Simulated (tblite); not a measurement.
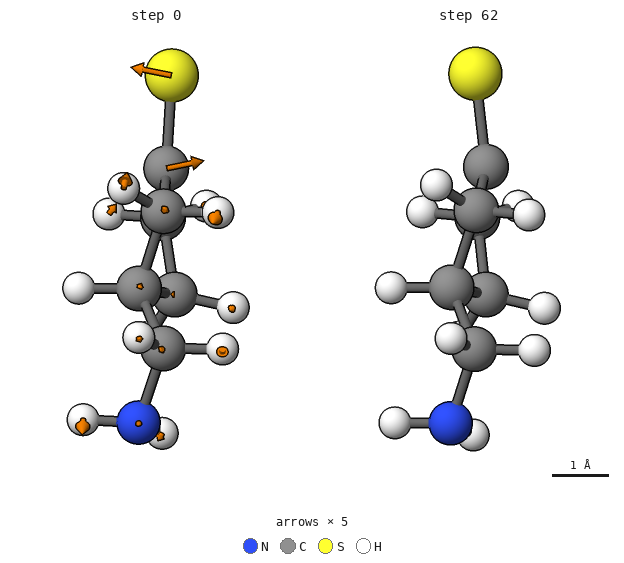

The structure of C6H11NS (charge −1, multiplicity 2) before (left) and after (right) a relaxation, at one scale. The orange arrows give the displacements, 5 times their true length.

A ball-and-stick model, seen from a free direction.

These are results of GFN2-xTB geometry optimisation, gas phase (tblite), not measurements. 

Describe what moved and what it gained.

After 62 geometry steps the energy has fallen by 8.08 kJ/mol. The atom that moves furthest after the best rigid fit is the S atom (0.16 Å). Largest moves by element: S 0.16 Å, C 0.14 Å, H 0.10 Å, N 0.02 Å. Near-neighbour distances that change, for instance: C–H 1.086 → 1.105 Å, C–C 1.489 → 1.504 Å, C–N 1.477 → 1.463 Å, C–C 1.546 → 1.533 Å. Among the angles between lasting bonds that change: H–C–H 109.5° → 106.3°, H–C–H 109.4° → 106.4°, N–C–C 112.3° → 115.0°.

Timing: the GFN2-xTB geometry optimisation behind this (19 atoms in its input) needed 0.34 s (wall time) on one thread of Arm Neoverse V2, with a peak memory of 0.18 GiB. The host was shared with other jobs, which can slow a run.
